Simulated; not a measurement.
# Single-point calculation, with input and output: PbTe

PbTe (Pm-3m, 2 atoms in the cell), computed with DFT, PBE, plane waves, PAW, no spin polarisation.

The structure was built on a prototype by a generator; it need not be a known phase. Figures and captions count atoms from 1; the log counts them from 0 in places.

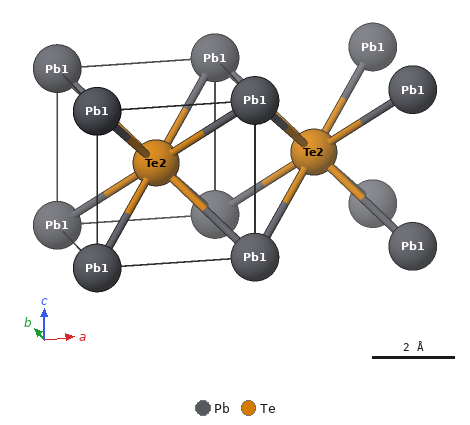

*The structure (ball-and-stick view of the cell of the calculation, repeated 2 × 1 × 1, seen slightly off an axis; atoms are numbered from 1 in the order of the input).*

Near neighbours in the crystal (not all of them lie inside the picture): Pb has 8 Te at 3.47 Å; Te has 8 Pb at 3.47 Å.

Input:
```yaml
crystal:
  lattice:
    - [4.0053937448, 0.0, 0.0]
    - [0.0, 4.0053937448, 0.0]
    - [0.0, 0.0, 4.0053937448]
  atoms:
    - { symbol: Pb, position: [0.0, 0.0, 0.0] }
    - { symbol: Te, position: [0.5, 0.5, 0.5] }
basis:
  ecutwfc: 420
  ecutrho_ratio: 4
kpoints:
  mp_grid: { grid: [8, 8, 8] }
hamiltonian:
  xc: pbe
scf:
  occupations: { method: gaussian, width: 0.05 }
  convergence: { dr2_threshold: 1.0e-09 }
output:
  forces: true
  stress: true
  write_density: true
  write_potential: true
  elf: true
  volumetric_format: npy
accuracy: high
```

Run as:
```bash
dft run input.yaml --threads 2 --pin off --max-ram 2662MiB --backend cpu --events-out ev --progress --plain --runs-dir out
```

Output:
```
Warning: output.stress: scf.convergence.dr2_threshold = 1e-9 eV is looser than the 2e-10 eV advised for a printed stress (1e-10 eV for each atom of the cell: 2). What an SCF threshold leaves in a stress goes as its square root, and in the free energy as the threshold itself, and one threshold admits the most on a small cell: of the crystals measured, under no hybrid functional and no lock of the moments, on runs that ended without the residual-converged pass, on stresses that held no estimate of that error, the worst erred by over 100 MPa in a component at 1e-7 eV an atom and by under 5 at 1e-10. Set scf.convergence.dr2_threshold to 2e-10 eV or tighter. The threshold is an SCF's pass mark: one that does not reach it within its budget of iterations ends unconverged, or closes short of it on a stop that the run arms, and scf.convergence.dr2_threshold's page says what that costs each kind of run
Engine: dft, aarch64-unknown-linux-gnu
Pseudopotentials: kind: paw
Pseudopotential: Pb, paw, valence charge 14, recommended cutoff 420 eV (normal), Pb.paw
Pseudopotential: Te, paw, valence charge 16, recommended cutoff 420 eV (normal), Te.paw
Functional definition: PBE
  parameter kappa = 0.804
  parameter beta = 0.06672455060314922
  exchange = pbe_x(kappa = kappa, mu = beta*pi^2/3)
  correlation = pbe_c(beta = beta)
Crystal: 2 atoms, lattice volume = 64.259 Å³
Basis set: ecut = 420 eV, 1237 PW (Γ), exchange–correlation on 64×64×64 points (8 copies of the dense FFT grid, shifted against one another)
Bands: 19, of which v1, the nominal top of the filled ones, is band 15 counted from 1 (14 counted from 0)
Symmetry: 48 space group operations
Space group: Pm-3m (ITA 221), of the structure as read, at distance tolerance 4.0e-5 Å
k-points: 35 of 512
Non-local potential: Pb, projectors of the file, l = 0: 2, l = 1: 2, l = 2: 2, l = 3: 2
Non-local potential: Te, projectors of the file, l = 0: 2, l = 1: 2, l = 2: 2, l = 3: 2
PAW form: soft (Blöchl's): semilocal exchange-correlation on the pseudo side does not see the compensation charge
PAW one-centre angular grid: Pb, 590 points (default); XC on 64 Gauss nodes
PAW one-centre angular grid: Te, 590 points (default); XC on 64 Gauss nodes
Initial density: superposition of atomic densities (neutral atoms: chi_scale 0, normalization atom), corrected by the library's trained network
Initial wavefunctions: pseudopotential atomic-orbital guess
Functional: x = pbe(κ = 0.804, μ = 0.2195149727645171), c = pbe(β = 0.06672455060314922)
SCF iter   1: F=—  HF=-18886.730587 eV  |F-HF|=—  |Δ(HF+E_count)|=         —  Δρ=7.58e-4  dr2=3.37e-4  ethr=1.77e-3  ⟨swp⟩=6.7  Hψ=3472  notcnv=0
preconditioner: auto → Resta (q_TF=auto, 2.403 Å⁻¹)  ε∞=3.0  [insulator: Δε(μ)=0.091 eV  Ē_g=14.683 eV  σ=0.050 eV  W_gap=0.63  n_scr=18 (ndim 8)  ℏωp=20.7 eV  f_vac=0.000  D(μ)=1.01/eV (n_scr^D=6)  ε∞_Penn≈3.0]
SCF iter   2: F=—  HF=-18886.729232 eV  |F-HF|=—  |Δ(HF+E_count)|=   1.36e-3  Δρ=4.54e-4  dr2=7.21e-5  ethr=1.12e-6  ⟨swp⟩=3.2  Hψ=1684  notcnv=0
SCF iter   3: F=—  HF=-18886.729317 eV  |F-HF|=—  |Δ(HF+E_count)|=   8.51e-5  Δρ=2.18e-4  dr2=1.51e-5  ethr=2.40e-7  ⟨swp⟩=2.0  Hψ=1015  notcnv=0
SCF iter   4: F=—  HF=-18886.729365 eV  |F-HF|=—  |Δ(HF+E_count)|=   4.77e-5  Δρ=5.14e-5  dr2=1.04e-6  ethr=5.04e-8  ⟨swp⟩=2.0  Hψ=1022  notcnv=0
SCF iter   5: F=—  HF=-18886.729366 eV  |F-HF|=—  |Δ(HF+E_count)|=   1.28e-6  Δρ=6.20e-6  dr2=1.76e-8  ethr=3.47e-9  ⟨swp⟩=2.1  Hψ=878  notcnv=0
SCF iter   6: F=—  HF=-18886.729366 eV  |F-HF|=—  |Δ(HF+E_count)|=   1.70e-8  Δρ=2.26e-6  dr2=2.50e-9  ethr=5.86e-11  ⟨swp⟩=2.3  Hψ=1085  notcnv=0
SCF iter   7: F=-18886.729366 eV  HF=-18886.729366 eV  |F-HF|=1.82e-11  |Δ(HF+E_count)|=  4.44e-10  Δρ=2.09e-7  dr2=1.92e-11  ethr=3.33e-12  ⟨swp⟩=8.2  Hψ=4232  notcnv=0
SCF 1 converged in 7 iterations: F = -18886.729366 eV  dr2 = 1.92e-11
  greatest PAW one-centre occupation: 0.998 electrons in one spin orbital (limit 2), on the Te atom at site 1 (counted from 0), in its partial waves of l = 2
```

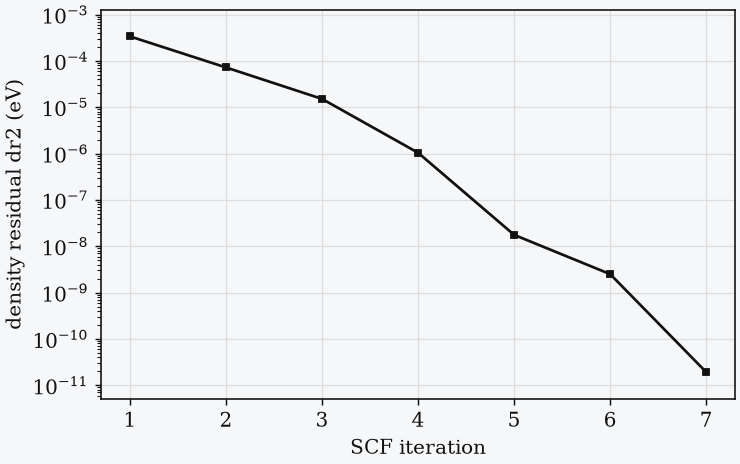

*Convergence of the self-consistent field: density residual dr2 against the SCF iteration.*

The residual falls at every step.

```
SCF converged after 7 iterations
Free energy (F): -18886.729366 eV
Harris-Foulkes:  -18886.729366 eV  (|F-HF|=1.82e-11)
Internal energy: -18886.728061 eV  (E = F + TS)
E sigma→0 (E₀):  -18886.728713 eV
Entropy (-TS):   -0.001305 eV (-0.652 meV/atom)
Fermi energy:    9.610840 eV
--- Per-component energies (eV) ---
  E_band       = -295.797880
  E_kinetic    = 466.886442
  E_local      = -2207.747262  (includes V_loc(G=0)·N_el)
  E_nonlocal   = 39.523842
  E_hartree    = 1176.690404
  E_xc         = -345.002101
  E_vxc        = -236.342207  (∫ρ·V_xc dr)
  E_paw        = -15066.024914  (= ΣΔE_a)
  E_vpaw       = -711.499368  (= ΣTr[D̂ρ^β])
  E_aug_tail   = -0.000139  (compensation charges beyond the density's cutoff)
  E_ewald      = -2951.054334
  E_smearing   = -0.001305  (= −TS)
  E_closure    = 0.000000  (closes the sum)
  Σ components = -18886.729366   (vs F -18886.729366, Δ=0.00e0)
--- Forces (eV/Å), atoms counted from 1 ---
  atom   1  Pb    -0.00000000     0.00000000     0.00000000
  atom   2  Te     0.00000000     0.00000000    -0.00000000
  max |Σ_I F_I| component: 2.17e-30 eV/Å
--- Stress (GPa, compression-positive) ---
       -0.045076       0.000000       0.000000
        0.000000      -0.045076       0.000000
        0.000000       0.000000      -0.045076
  P = ⅓ Tr σ = -0.0451 GPa (-0.451 kbar)
--- Band table (eV; the first three rows and the last of 35) ---
  k-point 0: bands = ["-26.6819", "-26.6819", "-26.6800", "-26.6800", "-26.6800", "-7.5883", "-7.5883", "-7.5059", "-7.5059", "-7.5059", "-2.5463", "2.8121", "8.0367", "8.0367", "8.0367", "13.6208", "13.6208", "14.8144", "14.8144"]
  k-point 1: bands = ["-26.6819", "-26.6813", "-26.6801", "-26.6801", "-26.6800", "-7.5878", "-7.5783", "-7.5096", "-7.5096", "-7.5056", "-2.4224", "2.5577", "7.9236", "8.1756", "8.1756", "13.6457", "13.7341", "14.4188", "14.4188"]
  k-point 2: bands = ["-26.6818", "-26.6804", "-26.6804", "-26.6799", "-26.6799", "-7.5866", "-7.5542", "-7.5185", "-7.5185", "-7.5050", "-2.0650", "1.8708", "7.9242", "8.5698", "8.5698", "12.1471", "13.4608", "13.4608", "14.0681"]
  k-point 34: bands = ["-26.6818", "-26.6818", "-26.6818", "-26.6760", "-26.6760", "-7.5585", "-7.5585", "-7.5585", "-7.4773", "-7.4773", "-0.1107", "2.4225", "7.1388", "7.1388", "7.1388", "8.5571", "8.5571", "8.5571", "23.1086"]
```

File rho_z.tsv:
```
# z_ang	rho[e/angstrom^3]
# format = dft-planar-average/11
# lattice	4.005393745	0.000000000	0.000000000
# lattice	0.000000000	4.005393745	0.000000000
# lattice	0.000000000	0.000000000	4.005393745
# sites	2
# site	82	0.000000000	0.000000000	0.000000000
# site	52	2.002696872	2.002696872	2.002696872
0.000000	7.209050e-1
0.125169	6.915499e-1
0.250337	6.134472e-1
0.375506	5.099303e-1
0.500674	4.046870e-1
0.625843	3.149964e-1
0.751011	2.506157e-1
0.876180	2.137359e-1
1.001348	2.009129e-1
1.126517	2.065643e-1
1.251686	2.338891e-1
1.376854	3.008274e-1
1.502023	4.228853e-1
1.627191	5.913010e-1
1.752360	7.693393e-1
1.877528	9.059656e-1
2.002697	9.572838e-1
2.127865	9.059656e-1
2.253034	7.693393e-1
2.378203	5.913010e-1
2.503371	4.228853e-1
2.628540	3.008274e-1
2.753708	2.338891e-1
2.878877	2.065643e-1
3.004045	2.009129e-1
3.129214	2.137359e-1
3.254382	2.506157e-1
3.379551	3.149964e-1
3.504720	4.046870e-1
3.629888	5.099303e-1
3.755057	6.134472e-1
3.880225	6.915499e-1
```

File v_z.tsv:
```
# z_ang	v_es[eV]	v_tot[eV]
# format = dft-planar-average/11
# xc	pbe
# density_cutoff_ev	1680
# datasets	Pb=:simpson_from_first_knot:soft	Te=:simpson_from_first_knot:soft
# lattice	4.005393745	0.000000000	0.000000000
# lattice	0.000000000	4.005393745	0.000000000
# lattice	0.000000000	0.000000000	4.005393745
# sites	2
# site	82	0.000000000	0.000000000	0.000000000
# site	52	2.002696872	2.002696872	2.002696872
0.000000	2.795297e0	-7.678888e0
0.125169	2.860824e0	-7.534895e0
0.250337	3.084280e0	-7.141735e0
0.375506	3.532121e0	-6.487563e0
0.500674	4.275035e0	-5.493612e0
0.625843	5.334104e0	-4.172235e0
0.751011	6.602762e0	-2.683277e0
0.876180	7.756207e0	-1.385986e0
1.001348	8.302237e0	-7.796035e-1
1.126517	8.138840e0	-9.667851e-1
1.251686	7.786370e0	-1.429411e0
1.376854	7.756282e0	-1.649272e0
1.502023	8.186671e0	-1.455101e0
1.627191	9.005449e0	-8.590460e-1
1.752360	9.979000e0	-6.662232e-2
1.877528	1.077242e1	6.019919e-1
2.002697	1.107863e1	8.641701e-1
2.127865	1.077242e1	6.019919e-1
2.253034	9.979000e0	-6.662232e-2
2.378203	9.005449e0	-8.590460e-1
2.503371	8.186671e0	-1.455101e0
2.628540	7.756282e0	-1.649272e0
2.753708	7.786370e0	-1.429411e0
2.878877	8.138840e0	-9.667851e-1
3.004045	8.302237e0	-7.796035e-1
3.129214	7.756207e0	-1.385986e0
3.254382	6.602762e0	-2.683277e0
3.379551	5.334104e0	-4.172235e0
3.504720	4.275035e0	-5.493612e0
3.629888	3.532121e0	-6.487563e0
3.755057	3.084280e0	-7.141735e0
3.880225	2.860824e0	-7.534895e0
```

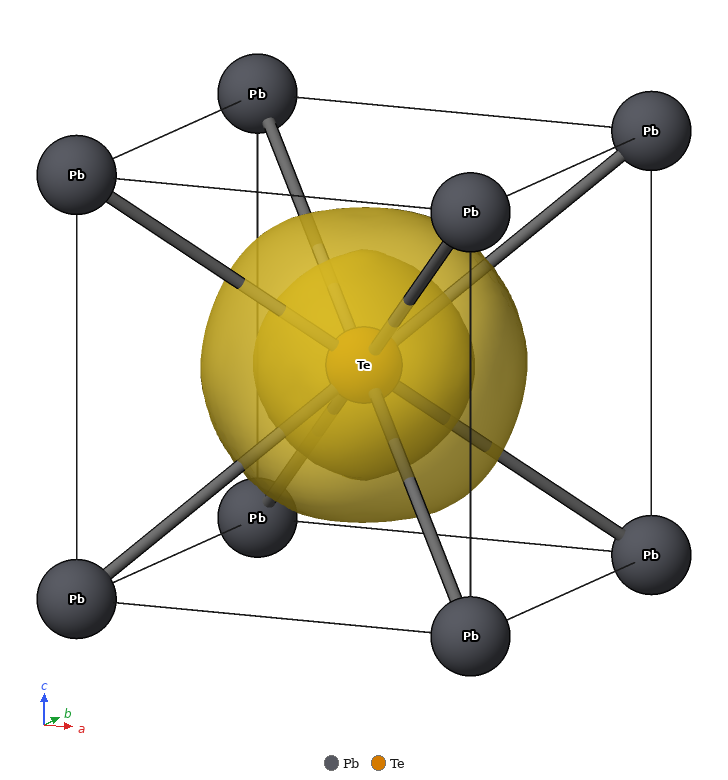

*Isosurface of the electron localisation function at 0.55 (yellow), seen at an oblique angle. Core shells and regions of very low density are left out. Sticks mark near contacts. The outline is the cell set on symmetry axes.*

Along the contacts the grid gives the following. Te–Pb (3.47 Å): the ELF peaks at about 0.65 in the valence shell of Te, 1.3 Å from its nucleus, and drops to about 0.20 between the two atoms. The fields are those of the smooth PAW valence density.

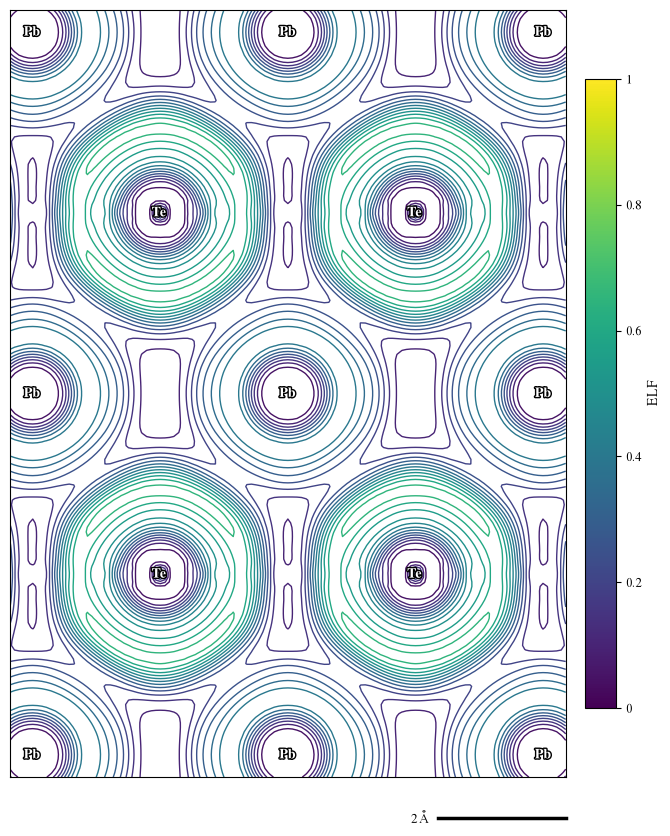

*ELF on the (011̄) plane of the conventional cell.*

Te–Pb (3.47 Å): the ELF peaks at about 0.65 in the valence shell of Te, 1.3 Å from its nucleus, and drops to about 0.20 between the two atoms.

Results in brief:

- outcome: converged
- space group (tolerance 0.01 Å): Pm-3m (221)
- electrons treated: 30
- free energy: −18886.7294 eV
- Fermi energy: 9.611 eV
- pressure: −0.05 GPa
- largest force (length of the vector): under 0.001 eV/Å
- hardware: 2 threads of Arm Neoverse V2, 24 GiB of memory available, shared host
- wall time: 1.6 s (CPU time 3 s)
- peak memory: 0.36 GiB

Remarks:

Settings chosen away from the usual ones: scf.convergence.dr2_threshold = 1e-09, accuracy = "high". The program warns: the SCF threshold is looser than advised for the printed stress. Spin–orbit coupling is left out, which matters for Pb.
